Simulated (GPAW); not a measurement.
# AlClO (SMILES [O]=[Al][Cl]): a chain of runs

Aim: a structure relaxation (PBE-D3(0)/plane waves), then the harmonic vibrations (PBE-D3(0)/plane waves) of AlClO. 

Program for the calculation: GPAW 26.7.0.

5 further runs of the same task are left out: 2 that didn't finish, 3 set aside as unsound or not needed.

## 1. The molecule

AlClO: 3 atoms, total charge 0, spin state singlet. SMILES: `[O]=[Al][Cl]`. The shape comes from GFN2-xTB, which is rough for such elements, and wasn't checked as a minimum. The run starts from this shape.

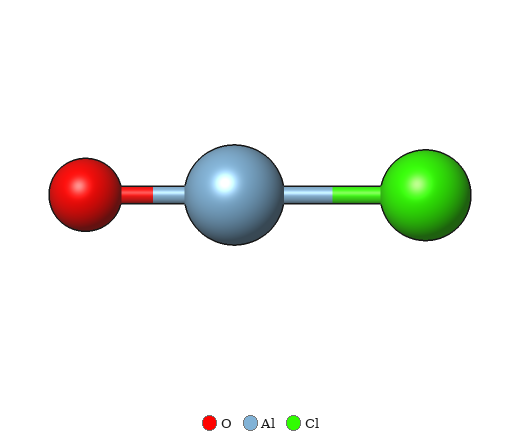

The structure, seen from a chosen angle (oxygen red, aluminium light blue, chlorine green).

## 2. A structure relaxation at PBE-D3(0)/plane waves (scalar-relativistic datasets, plane-wave cutoff 600 eV) (run 1)

The input, alclo_relax.py:

```python
import numpy as np
from ase import Atoms
from ase.calculators.mixing import SumCalculator
from ase.io import write
from ase.optimize import FIRE
from ase.units import Bohr
from dftd3.ase import DFTD3
from gpaw import GPAW, PW

# Atomic positions
positions_bohr = np.array(
              [[  0.203089,   3.201687,   0.464797],
               [  0.017650,   0.278205,   0.040402],
               [ -0.220758,  -3.479912,  -0.505180]])
system = Atoms('OAlCl', positions=positions_bohr * Bohr)
system.center(vacuum=4.5)

# GPAW settings
calc = GPAW(mode={'name': 'pw', 'ecut': 600}, maxiter=100, xc='PBE', txt='-')
system.calc = SumCalculator([DFTD3(method='PBE', damping='d3zero'), calc])

opt = FIRE(system, trajectory='alclo.traj')
converged = opt.run(fmax=0.01, steps=60)
print('Converged:', converged)
print(f'Final energy            {system.get_potential_energy():.5f} eV')
print(f'r(Al1-O0)               {system.get_distance(1, 0):.4f} Ang')
print(f'r(Cl2-Al1): {system.get_distance(2, 1):.4f} Ang')
write('relaxed.xyz', system)
```

The run is started by

```sh
$ OMP_NUM_THREADS=1 python alclo_relax.py
```

The program printed:

```text
[...]
  mode=PW(ecut=600),
[...]
Number of symmetries: 1
[...]
  Number of IBZ points: 1
[...]
Cutoff: 600.0 eV
Spin-components: 1 (collinear spins)
Bands:           12
[...]
  Valence electrons: 16.0
[...]
  Grid points: [54 72 54]
  Charge: 0.0  # |e|
[...]
    cutoffs:
[...]
occupation numbers:
  # Zero width
[...]
xc functional:
  name: PBE with 2 nearest neighbor stencil
[...]
|iter     |     time |      energy | eigst |  dens |
[...]
|iter:   1| 00:00:02 |  -16.860913 | -0.01 |       |
[...]
Converged in 11 steps
[...]
dipole moment: (-0.052346, -0.811572, -0.119380)  # |e|*Ang
Fermi level: -4.585
[...]
Converged in 9 steps
[...]
Converged in 2 steps
[...]
Converged in 2 steps
[...]
Converged in 2 steps
[...]
|iter:   4| 00:02:21 |  -12.613912c| -8.01c| -4.46c|
Converged in 4 steps
[...]
Energy contributions relative to reference atoms: (reference = -21199.224962)
Energy contributions:
  Kinetic:          15.825416
  Coulomb:         -15.451591
  Zero:              0.208141
  External:          0.000000
  Xc:              -13.195877
  Entropy:           0.000000
  Spinorbit:         0.000000
  ----------------------------
  Free energy:     -12.613912
  Extrapolated:    -12.613912
dipole moment: (-0.052881, -0.784648, -0.118498)  # |e|*Ang
Fermi level: -4.702
Eigenvalues  # (at kpt = [0.000, 0.000, 0.000])
| band index |      eig [eV] | occ [0-2] |
|------------|---------------|-----------|
|          0 |       -21.290 |     2.000 |
|          1 |       -21.057 |     2.000 |
|          2 |       -10.903 |     2.000 |
|          3 |        -8.904 |     2.000 |
|          4 |        -8.904 |     2.000 |
|          5 |        -7.392 |     2.000 |
|          6 |        -6.162 |     2.000 |
|          7 |        -6.162 |     2.000 |
|          8 |        -3.243 |     0.000 |
|          9 |        -1.233 |     0.000 |
|         10 |        -1.227 |     0.000 |
|         11 |        -0.038 |     0.000 |
Gap: 2.919 eV
Transition (v -> c):
[...]
Forces  # eV/Ang
|        x |        y |        z |
|----------|----------|----------|
|  0.00213 |  0.00540 |  0.00643 |  # O    0
| -0.00274 | -0.00303 | -0.00574 |  # Al   1
| -0.00050 | -0.00212 | -0.00091 |  # Cl   2
Force computation time: 0.260  # s
FIRE:   30 hh:mm:ss      -12.620597        0.006703
Converged: True
Final energy            -12.62060 eV
r(Al1-O0)               1.6201 Ang
r(Cl2-Al1): 2.0801 Ang
```

Wall time 2.4 min (1 thread of Arm Neoverse V1, shared host); peak memory 0.52 GiB.

Step by step:

| step | energy from the first frame kept (eV) | largest force (eV/Å) |
| --- | --- | --- |
| 0 | 0.0000 | 2.5552 |
| 2 | -0.0845 | 1.5041 |
| 4 | -0.1012 | 0.6171 |
| 6 | -0.1049 | 0.3193 |
| 8 | -0.1054 | 0.2547 |
| 10 | -0.1060 | 0.2025 |
| 12 | -0.1066 | 0.1689 |
| 14 | -0.1071 | 0.1153 |
| 16 | -0.1074 | 0.0603 |
| 18 | -0.1074 | 0.0329 |
| 20 | -0.1074 | 0.0330 |
| 22 | -0.1074 | 0.0305 |
| 24 | -0.1074 | 0.0302 |
| 26 | -0.1075 | 0.0207 |
| 28 | -0.1075 | 0.0143 |
| 30 | -0.1075 | 0.0067 |

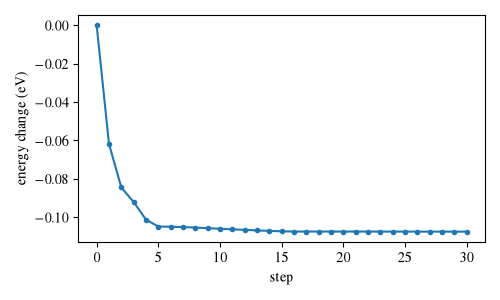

Energy along the run.

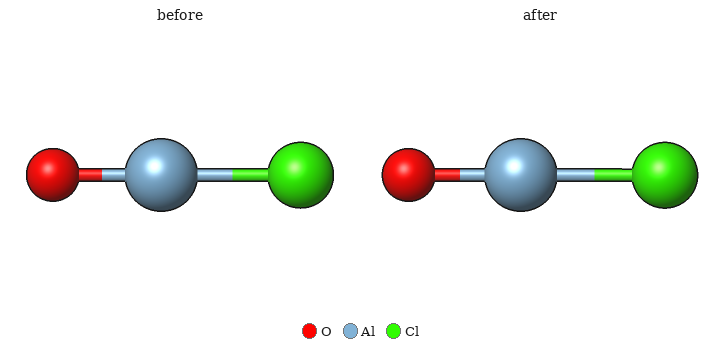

Before and after, at one scale.

After the run. Bond lengths: O1–Al2 1.620 Å, Al2–Cl3 2.080 Å. Angles: O1–Al2–Cl3 179.9°.

## 3. The harmonic vibrations at PBE-D3(0)/plane waves (scalar-relativistic datasets, plane-wave cutoff 600 eV, shape linear) (run 2)

The input, relaxed.xyz:

```xyz
3
Lattice="9.224290173165853 0.0 0.0 0.0 12.53574992092615 0.0 0.0 0.0 9.513289723171082" Properties=species:S:1:pos:R:3:forces:R:3 energy=-12.620596685867651 pbc="F F F"
O        4.72835975       8.09295902       5.02249590       0.00188686       0.00156718       0.00587231
Al       4.62587070       6.49316282       4.78814783      -0.00270032      -0.00239870      -0.00564674
Cl       4.49609527       4.43847370       4.49110400      -0.00029648       0.00109013      -0.00043861
```

The input, calc.py:

```python
from ase.calculators.mixing import SumCalculator
from ase.io import read
from ase.thermochemistry import IdealGasThermo
from ase.vibrations import Vibrations
from dftd3.ase import DFTD3
from gpaw import GPAW, PW

# Atomic positions
mol = read("relaxed.xyz")

# DFT calculator
gpaw_calc = GPAW(mode=PW(600),
                 xc="PBE",
                 convergence={"density": 1e-05},
                 maxiter=100,
                 symmetry="off",
                 txt="gs.txt")
mol.calc = SumCalculator([DFTD3(method="PBE", damping="d3zero"), gpaw_calc])

energy = mol.get_potential_energy()
vib = Vibrations(mol, delta=0.015)
vib.run()
vib.summary()
freqs = vib.get_frequencies()
zpe = vib.get_zero_point_energy()

thermo = IdealGasThermo(vib_energies=vib.get_energies(), potentialenergy=energy, atoms=mol, geometry="linear",
                        symmetrynumber=1, spin=0.0, ignore_imag_modes=True)
H = thermo.get_enthalpy(298.15, verbose=False)
S = thermo.get_entropy(298.15, 100000.0, verbose=False)
G = thermo.get_gibbs_energy(temperature=298.15, pressure=100000.0)
```

The run is started by

```sh
$ python calc.py
```

The program printed:

```text
---------------------
  #    meV     cm^-1
---------------------
  0    8.0i     64.3i
  1    3.2i     26.2i
  2    2.0i     16.1i
  3    0.9       7.6
  4    1.9      15.6
  5   19.1     154.3
  6   19.7     158.7
  7   58.3     470.5
  8  133.8    1079.1
---------------------
Zero-point energy: 0.117 eV
Enthalpy components at T = 298.15 K:
===============================
Enthalpy components at T = 298.15 K:
===============================
E_pot                -12.621 eV
E_ZPE                  0.115 eV
Cv_trans (0->T)        0.039 eV
Cv_rot (0->T)          0.026 eV
Cv_vib (0->T)          0.042 eV
-------------------------------
U                    -12.399 eV
===============================
(C_v -> C_p)           0.026 eV
-------------------------------
H                    -12.373 eV
===============================

Entropy components at T = 298.15 K and P = 100000.0 Pa:
=================================================
{"":15s}{"S":13s}     {"T*S:13s}
S_trans (1 bar)    0.0016921 eV/K        0.504 eV
S_rot              0.0007430 eV/K        0.222 eV
S_elec             0.0000000 eV/K        0.000 eV
S_vib              0.0002596 eV/K        0.077 eV
S (1 bar -> P)    -0.0000000 eV/K       -0.000 eV
-------------------------------------------------
S                  0.0026947 eV/K        0.803 eV
=================================================

Free energy components at T = 298.15 K and P = 100000.0 Pa:
=======================
    H        -12.373 eV
 -T*S         -0.803 eV
-----------------------
    G        -13.177 eV
=======================
```

gs.txt, shortened:

```text
[...]
  mode=PW(ecut=600.0),
[...]
Converged in 12 steps
[...]
dipole moment: (-0.051330, -0.782695, -0.116913)  # |e|*Ang
[...]
Converged in 10 steps
[...]
dipole moment: (-0.051226, -0.781103, -0.113857)  # |e|*Ang
[...]
|iter     |     time |      energy | eigst |  dens |
[...]
|iter:   1| 00:02:27 |  -12.614341c| -3.09 |       |
[...]
|iter:   9| 00:02:33 |  -12.613830c| -8.63c| -5.28c|
Converged in 9 steps
[...]
Energy contributions relative to reference atoms: (reference = -21199.224962)
Energy contributions:
  Kinetic:          15.927624
  Coulomb:         -15.537345
  Zero:              0.208069
  External:          0.000000
  Xc:              -13.212178
  Entropy:           0.000000
  Spinorbit:         0.000000
  ----------------------------
  Free energy:     -12.613830
  Extrapolated:    -12.613830
dipole moment: (-0.051429, -0.784190, -0.119934)  # |e|*Ang
Fermi level: -4.699
Eigenvalues  # (at kpt = [0.000, 0.000, 0.000])
| band index |      eig [eV] | occ [0-2] |
|------------|---------------|-----------|
|          0 |       -21.294 |     2.000 |
|          1 |       -21.059 |     2.000 |
|          2 |       -10.909 |     2.000 |
[... 8 lines of this table left out ...]
|         11 |        -0.037 |     0.000 |
Gap: 2.922 eV
Transition (v -> c):
[...]
Forces  # eV/Ang
|        x |        y |        z |
|----------|----------|----------|
|  0.00188 |  0.00839 | -0.00001 |  # O    0
| -0.00059 |  0.03015 |  0.00897 |  # Al   1
| -0.00265 | -0.03608 | -0.01044 |  # Cl   2
Force computation time: 0.258  # s
timing:  # [seconds]
  Total:  153.837  # ━━━━━━━━━━━━━━━━━━━━━━━━━━━━━━━━━━━━━━━━━━━━━━━━━━━━━━━━
  Init:     0.924  # ╸
  SCF:    137.709  # ━━━━━━━━━━━━━━━━━━━━━━━━━━━━━━━━━━━━━━━━━━━━━━━━━━
  Forces:   4.915  # ━━
  Move:     9.653  # ━━━╸
```

Run time: 2.6 min. Hardware: 1 thread of Arm Neoverse V1, shared host; peak memory 0.56 GiB.

## 4. What came out

```
                                                                                             quantity             value
                 run 1, PBE-D3(0)/plane waves: energy as printed (from the program's reference atoms)       -12.6206 eV
                                                          run 1, PBE-D3(0)/plane waves: dipole moment            3.82 D
                                    run 1, PBE-D3(0)/plane waves: HOMO energy (from the vacuum level)          -6.62 eV
                                    run 1, PBE-D3(0)/plane waves: LUMO energy (from the vacuum level)          -3.70 eV
                                                          run 1, PBE-D3(0)/plane waves: HOMO–LUMO gap           2.92 eV
                                                      run 1, PBE-D3(0)/plane waves: dispersion energy      -0.65 kJ/mol
                                             run 2, PBE-D3(0)/plane waves: lowest harmonic wavenumber          154 cm⁻¹
                                            run 2, PBE-D3(0)/plane waves: highest harmonic wavenumber         1079 cm⁻¹
                                                      run 2, PBE-D3(0)/plane waves: zero-point energy       11.1 kJ/mol
run 2, PBE-D3(0)/plane waves: ideal-gas entropy at 298.15 K and 100000 Pa (symmetry number 1 as used)  62.1 cal/(mol K)
```

The optimisation (run 1, PBE-D3(0)/plane waves) took 30 steps and changed the energy by -0.107 eV. All 4 modes (run 2, PBE-D3(0)/plane waves) are real, so the shape is a minimum at this level.
